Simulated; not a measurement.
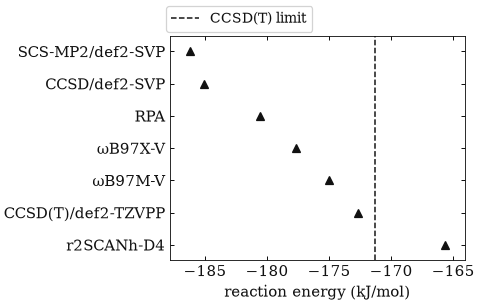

Electronic reaction energy of C₃H₈Si (CC(C)[SiH]) [singlet] + HF (F) → SiHF (F[SiH]) [singlet] + C₃H₈ (CCC) (SMILES in brackets) at several levels (functionals in def2-TZVPP unless a basis is named), isolated molecules at PBE0-D4 triple-zeta geometries, minima by their frequencies, no zero-point or thermal terms. The line is frozen-core CCSD(T) at the basis limit (MP2 extrapolated from triple and quadruple zeta, plus CCSD(T) less MP2 in a smaller set). RPA holds a correlation term that converges slowly with the basis, so part of the distance to the limit is basis error. The distance of SCS-MP2/def2-SVP, CCSD/def2-SVP and CCSD(T)/def2-TZVPP to the limit includes basis error.

### Which level comes closest to the line (CCSD(T) limit), and which misses most?

Closest CCSD(T)/def2-TZVPP (−172.6 kJ/mol), against −171.3 kJ/mol; farthest SCS-MP2/def2-SVP (−186.2 kJ/mol).

### What do zero-point energy and temperature add?

Zero-point change 6.2 kJ/mol; at 298.15 K and 1 bar the CCSD(T) limit plus thermal terms gives an enthalpy of reaction of −166.7 and a free energy of −174.4 kJ/mol (harmonic PBE0-D4 modes, ideal gas).
